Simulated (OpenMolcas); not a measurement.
Excited-state calculation of CH3Al (part 1 of 3)

CH3Al, SMILES C[Al], computed with MC-PDFT (ftBLYP)/ANO-L-VDZP (OpenMolcas 26.06).

The geometry comes from this level: PBE0-D4/def2-TZVP.

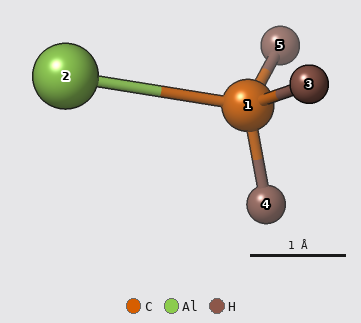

**Figure 1.** The structure (ball-and-stick view, seen at a tilt; atoms are numbered from 1 in the order of the input). Sticks mark near contacts.

## The input
```
>>> EXPORT MOLCAS_PRINT=2

&gateway
 xbas
 C.ANO-L-VDZP
 Al.ANO-L-VDZP
 H.ANO-L-VDZP
 End of Basis
 zmat
 C1
 Al2 1 1.988132
 H3 1 1.09803 2 111.78686
 H4 1 1.098035 3 107.05989 2 -122.7344
 H5 1 1.098033 3 107.06034 4 -114.53073
 End of ZMAT

&seward

&rasscf
 fileorb = $CurrDir/step2.RasOrb
 spin = 1
 nactel = 2 0 0
 inactive = 10
 ras2 = 2
 ciroot = 3 3 1
 orblisting = NoCore
 orbappear = Compact
 xmsi

&mcpdft
 ksdft = FT:BLYP
 mspdft
 lambda = 0.25
```

Run as:
```bash
export MOLCAS_MEM=1860
pymolcas step12.input > step12.log
```

## Output
```
--- Start Module: gateway ---

                                              &GATEWAY

                       available to each process: 1.9 GB of memory, 1 thread

++    Symmetry information:
      ---------------------

                    Character Table for C1

                             E
                    a        1  x, y, xy, Rz, z, xz, Ry, yz, Rx, I
--

++    Basis set information:
      ----------------------

      Basis set label: C.ANO-L...3S2P1D.

      Electronic valence basis set:
      ------------------
      Associated Effective Charge   6.000000 au
      Associated Actual Charge      6.000000 au
      Nuclear Model: Point charge

      Shell  nPrim  nBasis  Cartesian Spherical Contaminant
         s      14       3        X
         p       9       2        X
         d       4       1                 X

      Basis set label: AL.ANO-L...4S3P1D.

      Electronic valence basis set:
      ------------------
      Associated Effective Charge  13.000000 au
      Associated Actual Charge     13.000000 au
      Nuclear Model: Point charge

      Shell  nPrim  nBasis  Cartesian Spherical Contaminant
         s      17       4        X
         p      12       3        X
         d       5       1                 X

      Basis set label: H.ANO-L...2S1P.

      Electronic valence basis set:
      ------------------
      Associated Effective Charge   1.000000 au
      Associated Actual Charge      1.000000 au
      Nuclear Model: Point charge

      Shell  nPrim  nBasis  Cartesian Spherical Contaminant
         s       8       2        X
         p       4       1        X
--

++    Molecular structure info:
      -------------------------

                    ************************************************
                    **** Cartesian Coordinates / bohr, angstrom ****
                    ************************************************

     Center  Label                x              y              z                     x              y              z
        1      C1               0.000000       0.000000       0.000000              0.000000       0.000000       0.000000
        2      AL2              0.000000       0.000000       3.757025              0.000000       0.000000       1.988132
        3      H3               1.926762       0.000000      -0.770137              1.019599       0.000000      -0.407539
        4      H4              -0.963385      -1.668647      -0.770111             -0.509801      -0.883010      -0.407525
        5      H5              -0.963402       1.668631      -0.770114             -0.509810       0.883002      -0.407527

                    ***************************************
                    *    InterNuclear Distances / bohr    *
                    ***************************************

               1 C1            2 AL2           3 H3            4 H4            5 H5
    1 C1       0.000000
    2 AL2      3.757025        0.000000
    3 H3       2.074976        4.920123        0.000000
    4 H4       2.074985        4.920107        3.337265        0.000000
    5 H5       2.074982        4.920108        3.337271        3.337278        0.000000

                    *******************************************
                    *    InterNuclear Distances / angstrom    *
                    *******************************************

               1 C1            2 AL2           3 H3            4 H4            5 H5
    1 C1       0.000000
    2 AL2      1.988132        0.000000
    3 H3       1.098030        2.603617        0.000000
    4 H4       1.098035        2.603609        1.766004        0.000000
    5 H5       1.098033        2.603609        1.766008        1.766012        0.000000

                    **************************************
                    *    Valence Bond Angles / degree    *
                    **************************************
                          Atom centers                 Phi
                      3 H3       1 C1       4 H4       107.06
                      3 H3       1 C1       5 H5       107.06
                      4 H4       1 C1       5 H5       107.06
--

            Nuclear Potential Energy             38.26147140 au

--- Stop Module: gateway /rc=_RC_ALL_IS_WELL_ ---

--- Start Module: seward ---

                                              &SEWARD

                       available to each process: 1.9 GB of memory, 1 thread

               SEWARD will generate:
                  Multipole Moment integrals up to order  2
                  Kinetic Energy integrals
                  Nuclear Attraction integrals (point charge)
                  One-Electron Hamiltonian integrals
                  Velocity integrals
                  Orbital angular momentum around ( -0.0000  -0.0000   2.3579 )
                  Velocity quadrupole around ( -0.0000  -0.0000   2.3579 )
                  Two-Electron Repulsion integrals

                   Integrals are discarded if absolute value <: 1.00E-14
                   Integral cutoff threshold is set to       <: 1.00E-16

            Nuclear Potential Energy             38.26147140 au

      Basis set specifications :
      Symmetry species         a
      Basis functions           47

--- Stop Module: seward /rc=_RC_ALL_IS_WELL_ ---
--- Module seward spent 2 seconds ---

--- Start Module: rasscf ---

                                              &RASSCF

                       available to each process: 1.9 GB of memory, 1 thread

      Header of the ONEINT file:
      --------------------------

      OrdInt status: non-squared

      Cartesian coordinates in angstrom:
      -----------------------------------------------------
      No.  Label        X            Y            Z
      -----------------------------------------------------
       1   C1         0.00000000   0.00000000   0.00000000
       2   AL2        0.00000000   0.00000000   1.98813200
       3   H3         1.01959878   0.00000000  -0.40753920
       4   H4        -0.50980136  -0.88301001  -0.40752516
       5   H5        -0.50981027   0.88300162  -0.40752681
      -----------------------------------------------------
      Nuclear repulsion energy =   38.26147140

++    Wave function specifications:
      -----------------------------

      Number of closed shell electrons          20
      Number of electrons in active shells       2
      Max number of holes in RAS1 space          0
      Max nr of electrons in RAS3 space          0
      Number of inactive orbitals               10
      Number of active orbitals                  2
      Number of secondary orbitals              35
      Spin quantum number                      0.0
      State symmetry                             1
--

++    Orbital specifications:
      -----------------------

      Symmetry species                           1
                                                 a
      Frozen orbitals                            0
      Inactive orbitals                         10
      Active orbitals                            2
      RAS1 orbitals                              0
      RAS2 orbitals                              2
      RAS3 orbitals                              0
      Secondary orbitals                        35
      Deleted orbitals                           0
      Number of basis functions                 47
--

++    CI expansion specifications:
      ----------------------------

      Number of CSFs                             3
      Number of spin combinations                3
      Number of determinants                     4
      Number of root(s) required                 3
      Root chosen for geometry opt.              3
      CI roots used                              1     2     3
      weights                                0.333 0.333 0.333
      highest root included in the CI            3
      max. size of the explicit Hamiltonian      3
--

++    Optimization specifications:
      ----------------------------

      RASSCF algorithm: Conventional
      Maximum number of macro iterations       200
      Maximum number of SX iterations          100
      Threshold for RASSCF energy            1.000E-08
      Threshold for max MO rotation          1.000E-01
      Threshold for max BLB element          1.000E-04
      Level shift parameter                  5.000E-01
      Make Quasi-Newton update
--

      The MO-coefficients are taken from the file:
      step2.RasOrb
      Title: RASSCF average (pseudo-natural) orbitals

      Total molecular charge    0.00

      ************************************************************************************************************************
      *                                            Wave function control section                                             *
      ************************************************************************************************************************

                                         RASSCF iterations: Energy and convergence statistics
                                         ----------------------------------------------------

          iter iter root      energy       change     param      element    value   shift minimum  type update hh:mm:ss
 Nr of preliminary CI iterations:   1
        1   1    3    0  -281.39097734    0.00E+00  -1.88E-05   11  14 1 -1.06E-05   0.36   0.00    SX    NO    0:00:00
        2   1    3    0  -281.39097734   -1.27E-09  -1.53E-05   11  14 1 -8.67E-06   0.36   0.00    SX    NO    0:00:00
        3   1    3    0  -281.39097734   -5.65E-10  -1.26E-05   11  14 1 -7.16E-06   0.36   0.00    SX    NO    0:00:00
        4   1    3    0  -281.39097734   -3.23E-10  -1.05E-05   11  14 1 -5.97E-06   0.36   0.00    SX    NO    0:00:00
      Convergence after  4 iterations
        5   1    3    0  -281.39097734   -2.09E-10  -1.05E-05   11  14 1 -5.00E-06   0.36   0.00    SX    NO    0:00:00

 =======================================================================

           Do_Rotate.txt is found in scratch directory.
           Following properties are for XMS intermediate states.

 =======================================================================

      ************************************************************************************************************************
                                                      Wave function printout:
                       occupation of active orbitals, and spin coupling of open shells (u,d: Spin up or down)
      ************************************************************************************************************************

      Note: transformation to natural orbitals
      has been made, which may change the order of the CSFs.

      printout of CI-coefficients larger than  0.05 for root  1
      energy=    -281.514918
      conf/sym  11     Coeff  Weight
             1  20  -0.88997 0.79205
             2  ud   0.44255 0.19585
             3  02  -0.11003 0.01211

      printout of CI-coefficients larger than  0.05 for root  2
      energy=    -281.391821
      conf/sym  11     Coeff  Weight
             1  20   0.44255 0.19585
             2  ud   0.77994 0.60831
             3  02  -0.44255 0.19585

      printout of CI-coefficients larger than  0.05 for root  3
      energy=    -281.266193
      conf/sym  11     Coeff  Weight
             1  20   0.11003 0.01211
             2  ud   0.44255 0.19585
             3  02   0.88997 0.79205

      Natural orbitals and occupation numbers for root  1
      sym 1:   2.000000   0.000000

      Natural orbitals and occupation numbers for root  2
      sym 1:   1.000000   1.000000

      Natural orbitals and occupation numbers for root  3
      sym 1:   0.000000   2.000000

      ************************************************************************************************************************
      *                                                    Final results                                                     *
      ************************************************************************************************************************

++    Final optimization conditions:
      ------------------------------

      Average CI energy                            -281.39097734
      RASSCF energy for state  3                   -281.26619267
      Super-CI energy                                -0.00000000
      RASSCF energy change                           -0.00000000
      Max change in MO coefficients              -9.043E-06
      Max non-diagonal density matrix element    -1.050E-05
      Maximum BLB matrix element                 -5.004E-06
      (orbital pair  11,  14 in symmetry   1)
      Norm of electronic gradient            9.124E-02
--

      Final state energy(ies):
      ------------------------

::    RASSCF root number  1 Total energy:   -281.51491848
::    RASSCF root number  2 Total energy:   -281.39182088
::    RASSCF root number  3 Total energy:   -281.26619267

++    Molecular orbitals:
      -------------------

      Pseudonatural active orbitals and approximate occupation numbers

      MOLECULAR ORBITALS FOR SYMMETRY SPECIES 1: a

      INDEX  ENERGY  OCCUPATION COEFFICIENTS ...
          1  -58.5098    2.0000
                15 AL2    1s     ( 1.0000)
          2  -11.2385    2.0000
                 1 C1     1s     ( 0.9995)
          3   -4.9211    2.0000
                16 AL2    2s     ( 0.9992)
          4   -3.2333    2.0000
                19 AL2    2px    ( 0.9076)  22 AL2    2py    (-0.4198)
          5   -3.2317    2.0000
                22 AL2    2py    ( 0.1443)  25 AL2    2pz    ( 0.9870)
          6   -3.2317    2.0000
                19 AL2    2px    ( 0.4148)  22 AL2    2py    ( 0.8960)  25 AL2    2pz    (-0.1579)
          7   -0.9421    2.0000
                 2 C1     2s     (-0.4603)   3 C1     3s     ( 0.1102)  17 AL2    3s     (-0.1211)  33 H3     1s     (-0.2401)
                38 H4     1s     (-0.2346)  43 H5     1s     (-0.2390)
          8   -0.5685    2.0000
                 4 C1     2px    ( 0.5267)   6 C1     2py    (-0.2445)  33 H3     1s     ( 0.3743)  43 H5     1s     (-0.3368)

          9   -0.5664    2.0000
                 4 C1     2px    ( 0.2421)   6 C1     2py    ( 0.5216)  33 H3     1s     ( 0.1782)  38 H4     1s     (-0.4163)
                43 H5     1s     ( 0.2429)
         10   -0.4832    2.0000
                 8 C1     2pz    ( 0.5038)  17 AL2    3s     ( 0.6336)  26 AL2    3pz    (-0.1575)  33 H3     1s     (-0.1535)
                38 H4     1s     (-0.1473)  43 H5     1s     (-0.1524)
         11   -0.1677    1.0000
                 2 C1     2s     (-0.2009)   8 C1     2pz    (-0.3768)  17 AL2    3s     ( 0.6733)  20 AL2    3px    (-0.1451)
                23 AL2    3py    (-0.3118)  26 AL2    3pz    ( 0.5200)  27 AL2    4pz    (-0.1033)  33 H3     1s     ( 0.1191)
                43 H5     1s     ( 0.1332)
         12   -0.0707    1.0000
                 8 C1     2pz    ( 0.1325)  17 AL2    3s     (-0.2362)  20 AL2    3px    (-0.4076)  23 AL2    3py    (-0.8818)
                26 AL2    3pz    (-0.1889)  38 H4     1s     (-0.2616)  39 H4     2s     (-0.1020)  43 H5     1s     ( 0.1005)

         13    0.0260    0.0000
                 4 C1     2px    (-0.1609)  20 AL2    3px    ( 0.9397)  21 AL2    4px    ( 0.3029)  23 AL2    3py    (-0.4346)
                24 AL2    4py    (-0.1401)
         14    0.0722    0.0000
                 2 C1     2s     (-0.8226)   3 C1     3s     (-0.2918)   8 C1     2pz    (-0.1898)   9 C1     3pz    (-0.1560)
                17 AL2    3s     ( 0.6011)  18 AL2    4s     ( 0.2228)  26 AL2    3pz    (-0.9903)  27 AL2    4pz    (-0.6456)

         15    0.1207    0.0000
                 1 C1     1s     (-0.1811)   2 C1     2s     (-1.1739)   3 C1     3s     (-0.4636)   8 C1     2pz    ( 0.9393)
                 9 C1     3pz    ( 0.6868)  16 AL2    2s     (-0.3055)  17 AL2    3s     (-1.4786)  18 AL2    4s     (-0.2973)
                26 AL2    3pz    ( 0.9136)  27 AL2    4pz    ( 0.7177)  30 AL2    3d0    (-0.1879)  33 H3     1s     ( 0.9629)
                34 H3     2s     ( 0.7824)  38 H4     1s     ( 0.9122)  39 H4     2s     ( 0.7426)  43 H5     1s     ( 0.9538)
                44 H5     2s     ( 0.7753)
         16    0.1483    0.0000
                 4 C1     2px    (-0.3102)   5 C1     3px    (-0.2253)   6 C1     2py    (-0.6709)   7 C1     3py    (-0.4872)
                21 AL2    4px    ( 0.3890)  23 AL2    3py    ( 0.1926)  24 AL2    4py    ( 0.8412)  33 H3     1s     ( 0.3886)
                34 H3     2s     ( 0.2845)  38 H4     1s     (-0.9419)  39 H4     2s     (-0.6918)  43 H5     1s     ( 0.5357)
                44 H5     2s     ( 0.3924)
--

      Von Neumann Entropy (Root   1) =  0.00000

      Mulliken population analysis for root number:  1
      -----------------------------------------------

++    Molecular charges:
      ------------------

      Mulliken charges per centre and basis function type
      ---------------------------------------------------

                C1      AL2     H3      H4      H5
      1s       1.9993  2.0000  0.8734  0.8705  0.8729
      2s       0.9400  1.9985  0.0330  0.0352  0.0334
      2px      1.0814  1.9999  0.0273  0.0147  0.0152
      2pz      1.1622  1.9993  0.0197  0.0189  0.0195
      2py      1.0743  1.9999  0.0114  0.0232  0.0233
      3s      -0.0316  1.8153  0.0000  0.0000  0.0000
      3px     -0.0077  0.0247  0.0000  0.0000  0.0000
      3pz     -0.0244  0.7859  0.0000  0.0000  0.0000
      3py     -0.0080  0.0268  0.0000  0.0000  0.0000
      4s       0.0000  0.0186  0.0000  0.0000  0.0000
      3d2+     0.0182  0.0014  0.0000  0.0000  0.0000
      3d1+     0.0074  0.0221  0.0000  0.0000  0.0000
      3d0      0.0109  0.0495  0.0000  0.0000  0.0000
      3d1-     0.0079  0.0212  0.0000  0.0000  0.0000
      3d2-     0.0181  0.0020  0.0000  0.0000  0.0000
      4px      0.0000 -0.0008  0.0000  0.0000  0.0000
      4pz      0.0000  0.0968  0.0000  0.0000  0.0000
      4py      0.0000 -0.0009  0.0000  0.0000  0.0000
      Total    6.2482 12.8602  0.9648  0.9625  0.9643

      N-E     -0.2482  0.1398  0.0352  0.0375  0.0357

      Total electronic charge=   22.000000

      Total            charge=   -0.000000
--
```

The OpenMolcas run behind this (5 atoms in its input) took 7.2 s of wall time on one thread of Intel Xeon Platinum 8259CL (Skylake/Cascade Lake). The host was shared with other jobs.
